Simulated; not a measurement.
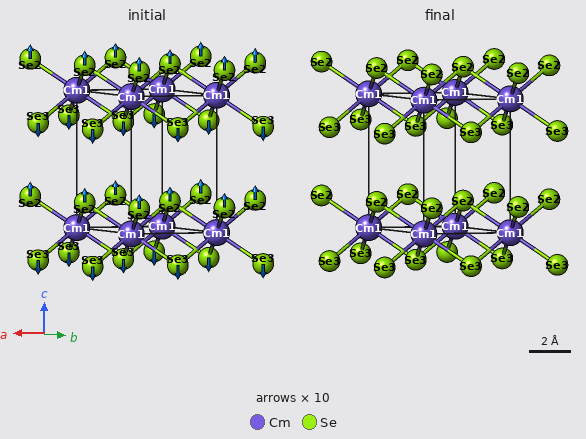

The structure of crystalline CmSe$_{2}$ (built on the CdI2 type) (coarse preliminary run) before (left) and after (right) a relaxation, at one scale. The blue arrows give the displacements (the part carried along by the change of the cell is left out), 10 times their true length.

Style: ball-and-stick. Shown: the cell of the calculation, from a free direction.

Case: volume 35.103 Å^3/atom.

All numbers below come from DFT PBE+U, scalar-relativistic, plane waves, PAW.

The input:
```yaml
crystal:
  lattice:
    - [4.2383289462, 0.0, 0.0]
    - [-2.1191644731, 3.670500537, 0.0]
    - [0.0, 0.0, 6.7693838677]
  atoms:
    - { symbol: Cm, position: [0.0, 0.0, 0.0], spin: 7.42 }
    - { symbol: Se, position: [0.3333333333, 0.6666666667, 0.2165251628] }
    - { symbol: Se, position: [0.6666666667, 0.3333333333, 0.7834748372] }
basis:
  ecutwfc: 420
  ecutrho_ratio: 4
kpoints:
  mp_grid: { grid: [6, 6, 4] }
hamiltonian:
  xc: pbe
  hubbard:
    sites:
      - { species: Cm, l: f, u_eff: 4.0, starting_ns: start.occupation_matrices }
    ns_hold: { iters: 6 }
scf:
  occupations: { method: gaussian, width: 0.05 }
  lower_state_search: "off"
output:
  forces: true
  stress: true
  eigenvalues: true
  populations: true
magnetization:
  spin_polarized: true
relax:
  f_tol: 0.04
  max_steps: 40
  cell: { stress_tol: 0.4, fix: [volume] }
```

Summarise the run.

Answer. The largest moves relative to the cell, 0.073 Å, are those of Se2 and Se3. Se3 goes along −c. Cm stays in place. The drawn cell changes at constant volume: a = b 4.238 → 4.293 Å (+1.3 %), c 6.769 → 6.598 Å (−2.5 %). Some distances before and after: Cm1–Se2 2.852 → 2.898 Å. The space group stays P-3m1 (No. 164). After 3 accepted moves (4 points after the start) the energy has fallen by 35.3 meV per cell of the calculation. The largest force component goes from 0.36 to 0.01 eV/Å. The pressure goes from 1.94 to −0.02 GPa. The SCF was repeated once at an unchanged geometry on a basis and grid sized afresh for the cell, which shifted the energy by less than 0.05 meV per cell of the calculation at most. The run may lie on a higher electronic state than the lowest, so the end point isn't shown to be the ground-state structure.

Cost: a run of the PBE+U fixed-volume relaxation behind this (3 atoms in its input) needed 41 s of wall time on 2 threads of Arm Neoverse V1, with a peak memory of 0.57 GiB. Command: `dft run input.yaml --threads 2 --pin off --max-ram 3072MiB --backend cpu --events-out ev --progress --plain --runs-dir out`. The host was shared, so the time is rough. The program was a development build.
